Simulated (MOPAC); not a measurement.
## Run report: GeBAsH$_{6}$O (charge +1), energy and gradient calculation

GeBAsH$_{6}$O, charge +1, multiplicity 2, SMILES [GeH3][O]B[AsH2+], computed with PM6, unrestricted (MOPAC 23.2.5).

The geometry comes from this level: GFN2-xTB.

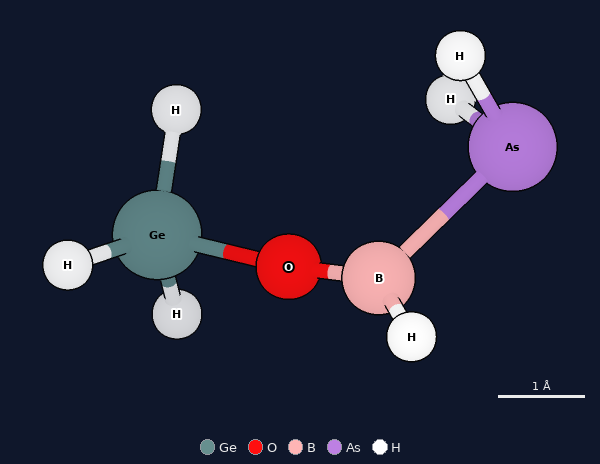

*The input geometry (ball-and-stick view, seen at a tilt). Sticks mark near contacts.*

**The input (run.mop)**
```
PM6 BONDS GRADIENTS CHARGE=1 DISP 1SCF DOUBLET AUX(PRECISION=6) T=10M THREADS=1
AsBGeH6O charge 1

Ge -1.218020 1 0.968890 1 -1.167910 1
O -0.592890 1 -0.416800 1 -0.075680 1
B -0.093580 1 -1.262220 1 0.689000 1
As 2.108740 1 -0.902770 1 1.055980 1
H -1.075900 1 0.306070 1 -2.499850 1
H -2.587550 1 1.140740 1 -0.592560 1
H -0.206740 1 2.023940 1 -0.822540 1
H -0.466830 1 -2.179130 1 1.298870 1
H 1.853320 1 0.146900 1 2.097410 1
H 2.279450 1 0.174380 1 0.017280 1
```

Run on 1 thread of Arm Neoverse V2, 24 GiB of memory available, shared host.

Command:
```bash
mopac run.mop
```

**What the program printed**
```
MOPAC v23.2.5
PM6 CALCULATION RESULTS

 *  PM6        - The PM6 Hamiltonian to be used
 *  DOUBLET    - SPIN STATE DEFINED AS A DOUBLET
 *
 *
 *
 *                 CHARGE ON SYSTEM = +1
 *
 *
 *
 *  1SCF       - DO 1 SCF AND THEN STOP
 *  THREADS=1  - MULTI-THREADING NOT USED
 *  AUX        - OUTPUT AUXILIARY INFORMATION
 *  GRADIENTS  - ALL GRADIENTS TO BE PRINTED
 *  DISP       - PRINT DISPERSION AND HYDROGEN BOND ENERGIES
 *  BONDS      - FINAL BOND-ORDER MATRIX TO BE PRINTED
PM6 BONDS GRADIENTS CHARGE=1 DISP 1SCF DOUBLET AUX(PRECISION=6) T=10M THREADS=1
 AsBGeH6O charge 1

   ATOM   CHEMICAL          X               Y               Z
  NUMBER   SYMBOL      (ANGSTROMS)     (ANGSTROMS)     (ANGSTROMS)

     1      Ge         -1.21802000  *   0.96889000  *  -1.16791000  *
     2       O         -0.59289000  *  -0.41680000  *  -0.07568000  *
     3       B         -0.09358000  *  -1.26222000  *   0.68900000  *
     4      As          2.10874000  *  -0.90277000  *   1.05598000  *
     5       H         -1.07590000  *   0.30607000  *  -2.49985000  *
     6       H         -2.58755000  *   1.14074000  *  -0.59256000  *
     7       H         -0.20674000  *   2.02394000  *  -0.82254000  *
     8       H         -0.46683000  *  -2.17913000  *   1.29887000  *
     9       H          1.85332000  *   0.14690000  *   2.09741000  *
    10       H          2.27945000  *   0.17438000  *   0.01728000  *

          CARTESIAN COORDINATES

    NO.       ATOM           X           Y           Z

     1        Ge         -1.2180      0.9689     -1.1679
     2         O         -0.5929     -0.4168     -0.0757
     3         B         -0.0936     -1.2622      0.6890
     4        As          2.1087     -0.9028      1.0560
     5         H         -1.0759      0.3061     -2.4998
     6         H         -2.5875      1.1407     -0.5926
     7         H         -0.2067      2.0239     -0.8225
     8         H         -0.4668     -2.1791      1.2989
     9         H          1.8533      0.1469      2.0974
    10         H          2.2795      0.1744      0.0173

           Empirical Formula: H6 O Ge B As  =    10 atoms

      MOLECULAR POINT GROUP   :   C1

 DOUBLET STATE CALCULATION

          UHF CALCULATION, NO. OF ALPHA ELECTRONS =   12
                           NO. OF BETA  ELECTRONS =   11

 -------------------------------------------------------------------------------
 PM6 BONDS GRADIENTS CHARGE=1 DISP 1SCF DOUBLET AUX(PRECISION=6) T=10M THREADS=1
 AsBGeH6O charge 1

     1SCF WAS SPECIFIED, SO BFGS WAS NOT USED
     SCF FIELD WAS ACHIEVED

                              PM6 CALCULATION

          FINAL HEAT OF FORMATION =        241.55658 KCAL/MOL =    1010.67274 KJ/MOL

          TOTAL ENERGY            =     -14350.84755 KCAL/MOL = ELECTRONIC ENERGY + CORE-CORE REPULSION
          ENERGY OF ATOMS         =      14592.40414 KCAL/MOL
                              SUM =        241.55658 KCAL/MOL
          DISPERSION ENERGY       =          0.00000 KCAL/MOL
                              SUM =        241.55658 KCAL/MOL = FINAL HEAT OF FORMATION

          TOTAL ENERGY            =       -622.31165 EV
          ELECTRONIC ENERGY       =      -1817.06350 EV
          CORE-CORE REPULSION     =       1194.75185 EV
          COSMO AREA              =        145.16 SQUARE ANGSTROMS
          COSMO VOLUME            =        138.22 CUBIC ANGSTROMS

          GRADIENT NORM           =        287.88521          =       91.03730 PER ATOM
          IONIZATION POTENTIAL    =         13.490472 EV
          ALPHA SOMO LUMO (EV)    =        -13.490 -4.940
          BETA  SOMO LUMO (EV)    =        -14.644 -6.465
          NO. OF ALPHA ELECTRONS  =         12
          NO. OF BETA  ELECTRONS  =         11
          MOLECULAR WEIGHT        =        180.3684         POINT GROUP:  C1

          MOLECULAR DIMENSIONS (Angstroms)

            Atom       Atom       Distance
            H     9    H     5     5.45348
            H     7    H     8     4.36993
            H    10    H     6     3.86159

          SCF CALCULATIONS        =          1

          WALL-CLOCK TIME         =      0.008 SECONDS
          COMPUTATION TIME        =      0.011 SECONDS

          LARGEST ATOMIC GRADIENTS

          Atom     Label                     Cartesian Gradients           Cartesian Coordinates       |Gradient|
                                           X          Y          Z        X          Y          Z

             4      As                -197.334    -36.774    -31.017    2.10874   -0.90277    1.05598    203.113
             3       B                 192.980     49.979     22.039   -0.09358   -1.26222    0.68900    200.562
             1      Ge                   7.163    -19.346     14.489   -1.21802    0.96889   -1.16791     25.209
             8       H                   0.981     12.797     -9.272   -0.46683   -2.17913    1.29887     15.833
             9       H                  -1.395     -0.032    -11.799    1.85332    0.14690    2.09741     11.881
             2       O                   0.366     -9.300      5.309   -0.59289   -0.41680   -0.07568     10.715
            10       H                  -6.033      1.312      8.032    2.27945    0.17438    0.01728     10.131
             5       H                  -0.227      4.145      6.850   -1.07590    0.30607   -2.49985      8.010
             6       H                   7.184      0.540     -3.214   -2.58755    1.14074   -0.59256      7.888
             7       H                  -3.686     -3.321     -1.417   -0.20674    2.02394   -0.82254      5.160

       FINAL  POINT  AND  DERIVATIVES

   PARAMETER     ATOM    TYPE            VALUE        GRADIENT
      1          1 Ge    CARTESIAN X    -1.218020      7.163371  KCAL/ANGSTROM
      2          1 Ge    CARTESIAN Y     0.968890    -19.346148  KCAL/ANGSTROM
      3          1 Ge    CARTESIAN Z    -1.167910     14.488714  KCAL/ANGSTROM
      4          2  O    CARTESIAN X    -0.592890      0.366474  KCAL/ANGSTROM
      5          2  O    CARTESIAN Y    -0.416800     -9.299636  KCAL/ANGSTROM
      6          2  O    CARTESIAN Z    -0.075680      5.309159  KCAL/ANGSTROM
      7          3  B    CARTESIAN X    -0.093580    192.980411  KCAL/ANGSTROM
      8          3  B    CARTESIAN Y    -1.262220     49.979325  KCAL/ANGSTROM
      9          3  B    CARTESIAN Z     0.689000     22.039396  KCAL/ANGSTROM
     10          4 As    CARTESIAN X     2.108740   -197.333794  KCAL/ANGSTROM
     11          4 As    CARTESIAN Y    -0.902770    -36.773734  KCAL/ANGSTROM
     12          4 As    CARTESIAN Z     1.055980    -31.017128  KCAL/ANGSTROM
     13          5  H    CARTESIAN X    -1.075900     -0.226811  KCAL/ANGSTROM
     14          5  H    CARTESIAN Y     0.306070      4.144546  KCAL/ANGSTROM
     15          5  H    CARTESIAN Z    -2.499850      6.850103  KCAL/ANGSTROM
     16          6  H    CARTESIAN X    -2.587550      7.183569  KCAL/ANGSTROM
     17          6  H    CARTESIAN Y     1.140740      0.540284  KCAL/ANGSTROM
     18          6  H    CARTESIAN Z    -0.592560     -3.214049  KCAL/ANGSTROM
     19          7  H    CARTESIAN X    -0.206740     -3.685696  KCAL/ANGSTROM
     20          7  H    CARTESIAN Y     2.023940     -3.320847  KCAL/ANGSTROM
     21          7  H    CARTESIAN Z    -0.822540     -1.417369  KCAL/ANGSTROM
     22          8  H    CARTESIAN X    -0.466830      0.980790  KCAL/ANGSTROM
     23          8  H    CARTESIAN Y    -2.179130     12.796547  KCAL/ANGSTROM
     24          8  H    CARTESIAN Z     1.298870     -9.272291  KCAL/ANGSTROM
     25          9  H    CARTESIAN X     1.853320     -1.395359  KCAL/ANGSTROM
     26          9  H    CARTESIAN Y     0.146900     -0.032225  KCAL/ANGSTROM
     27          9  H    CARTESIAN Z     2.097410    -11.798626  KCAL/ANGSTROM
     28         10  H    CARTESIAN X     2.279450     -6.032955  KCAL/ANGSTROM
     29         10  H    CARTESIAN Y     0.174380      1.311888  KCAL/ANGSTROM
     30         10  H    CARTESIAN Z     0.017280      8.032090  KCAL/ANGSTROM

   ATOM   CHEMICAL          X               Y               Z
  NUMBER   SYMBOL      (ANGSTROMS)     (ANGSTROMS)     (ANGSTROMS)

     1      Ge         -1.21802000  *   0.96889000  *  -1.16791000  *
     2       O         -0.59289000  *  -0.41680000  *  -0.07568000  *
     3       B         -0.09358000  *  -1.26222000  *   0.68900000  *
     4      As          2.10874000  *  -0.90277000  *   1.05598000  *
     5       H         -1.07590000  *   0.30607000  *  -2.49985000  *
     6       H         -2.58755000  *   1.14074000  *  -0.59256000  *
     7       H         -0.20674000  *   2.02394000  *  -0.82254000  *
     8       H         -0.46683000  *  -2.17913000  *   1.29887000  *
     9       H          1.85332000  *   0.14690000  *   2.09741000  *
    10       H          2.27945000  *   0.17438000  *   0.01728000  *

                             CARTESIAN COORDINATES

   1   Ge       -1.218020000     0.968890000    -1.167910000
   2    O       -0.592890000    -0.416800000    -0.075680000
   3    B       -0.093580000    -1.262220000     0.689000000
   4   As        2.108740000    -0.902770000     1.055980000
   5    H       -1.075900000     0.306070000    -2.499850000
   6    H       -2.587550000     1.140740000    -0.592560000
   7    H       -0.206740000     2.023940000    -0.822540000
   8    H       -0.466830000    -2.179130000     1.298870000
   9    H        1.853320000     0.146900000     2.097410000
  10    H        2.279450000     0.174380000     0.017280000

           Empirical Formula: H6 O Ge B As  =    10 atoms

      MOLECULAR POINT GROUP   :   C1

          ALPHA EIGENVALUES
 -35.74328 -25.96636 -22.24720 -21.66047 -20.57360 -20.22381 -19.10578 -16.81685
 -16.18306 -16.05540 -14.97640 -13.49047  -4.93983  -4.19111  -3.88319  -1.74539
  -1.34380  -1.22494  -1.10352  -0.88653  -0.79111   0.63821  45.70156  45.96490
  46.04852  47.18903  47.33965

           BETA EIGENVALUES
 -34.99191 -25.70003 -22.02078 -21.35253 -19.93139 -19.71238 -18.53635 -16.76036
 -16.06479 -16.01097 -14.64389  -6.46514  -4.54646  -3.79729  -3.22779  -1.55236
  -1.31026  -1.20559  -1.07130  -0.79411  -0.65064   1.03520  47.46094  47.59641
  48.05339  48.08029  48.32422

              NET ATOMIC CHARGES AND DIPOLE CONTRIBUTIONS

  ATOM NO.   TYPE          CHARGE      No. of ELECS.   s-Pop       p-Pop       d-Pop
    1         Ge           0.469274        3.5307     1.21564     2.31508
    2          O          -0.497073        6.4971     1.62323     4.87384
    3          B           0.353467        2.6465     1.07341     1.57313
    4         As           0.330572        4.6694     1.74933     2.91087     0.00923
    5          H           0.061392        0.9386     0.93861
    6          H           0.065387        0.9346     0.93461
    7          H           0.045387        0.9546     0.95461
    8          H           0.154055        0.8459     0.84595
    9          H           0.015809        0.9842     0.98419
   10          H           0.001731        0.9983     0.99827
 DIPOLE           X         Y         Z       TOTAL
 POINT-CHG.    -1.069    -0.682     0.411     1.333
 HYBRID         0.211     1.064    -0.141     1.094
 SUM           -0.858     0.383     0.270     0.978

          ATOMIC ORBITAL ELECTRON POPULATIONS

     Atom    s        px        py        pz      x^2-y^2     xz        z^2       yz        xy
    1 Ge   1.21564   0.90849   0.63710   0.76949
    2  O   1.62323   1.67760   1.58257   1.61367
    3  B   1.07341   0.53102   0.58455   0.45756
    4 As   1.74933   0.74878   1.15658   1.00551   0.00249   0.00077   0.00042   0.00496   0.00059
    5  H   0.93861
    6  H   0.93461
    7  H   0.95461
    8  H   0.84595
    9  H   0.98419
   10  H   0.99827

                    (SZ)    =    0.500000
                    (S**2)  =    0.771362

          ATOMIC ORBITAL SPIN POPULATIONS

    Atom   Total    s     px     py     pz   x^2-y^2  xz     z^2    yz     xy
         Atomic
    1 Ge -0.0193 -0.001 -0.003 -0.010 -0.006
    2  O  0.2151  0.016  0.161  0.026  0.012
    3  B  0.0647 -0.044  0.118  0.008 -0.017
    4 As  0.6410  0.006  0.588  0.007  0.040  0.000 -0.000 -0.000  0.000 -0.000
    5  H  0.0003  0.000
    6  H  0.0060  0.006
    7  H  0.0025  0.002
    8  H  0.1154  0.115
    9  H -0.0125 -0.013
   10  H -0.0132 -0.013

          BONDING CONTRIBUTION OF EACH ALPHA M.O.

  0.6486  0.7499  0.7535  0.7533  0.5040  0.4996  0.8706  0.9871  1.0138  0.9994
  0.3987  0.6442 -0.7378 -0.8639 -0.4867 -0.8982 -0.9610 -0.9628 -0.9949 -1.0111
 -0.9796 -0.9144 -0.0045 -0.0005 -0.0006 -0.0000 -0.0067

          BONDING CONTRIBUTION OF EACH BETA  M.O.

  0.6903  0.7676  0.7716  0.8377  0.6092  0.7027  0.9166  0.9908  1.0121  0.9970
  0.4039 -0.5635 -0.5721 -0.5174 -0.5626 -0.8679 -0.9489 -0.9593 -0.9958 -0.9742
 -0.9012 -0.8251 -0.0001 -0.0060 -0.0008 -0.0012 -0.0038

            (VALENCIES)   BOND ORDERS

     1 Ge     (3.521)     7  H 0.971     5  H 0.970     6  H 0.968     2  O 0.578     3  B 0.016

     2  O     (2.341)     3  B 1.568     1 Ge 0.578     4 As 0.020

     3  B     (3.119)     2  O 1.568     8  H 0.884     4 As 0.441     1 Ge 0.016

     4 As     (3.079)    10  H 0.994     9  H 0.989     3  B 0.441     2  O 0.020

     5  H     (0.996)     1 Ge 0.970

     6  H     (0.996)     1 Ge 0.968

     7  H     (0.998)     1 Ge 0.971

     8  H     (0.976)     3  B 0.884

     9  H     (1.000)     4 As 0.989

    10  H     (1.000)     4 As 0.994

 *                    *
 * JOB ENDED NORMALLY *
 *                    *

 TOTAL JOB TIME:             0.01 SECONDS

 == MOPAC DONE ==
```

**Key numbers**

- outcome: converged
- total energy: −22.869531 hartree
- dispersion energy: 0.000000 hartree
- heat of formation: 241.56 kcal/mol
- basis functions: 27
- largest force: 8.808 eV/Å
- ⟨S²⟩: 0.771
- peak memory: 0.071 GiB

**Remarks**

MOPAC's energies along a path are heats of formation.
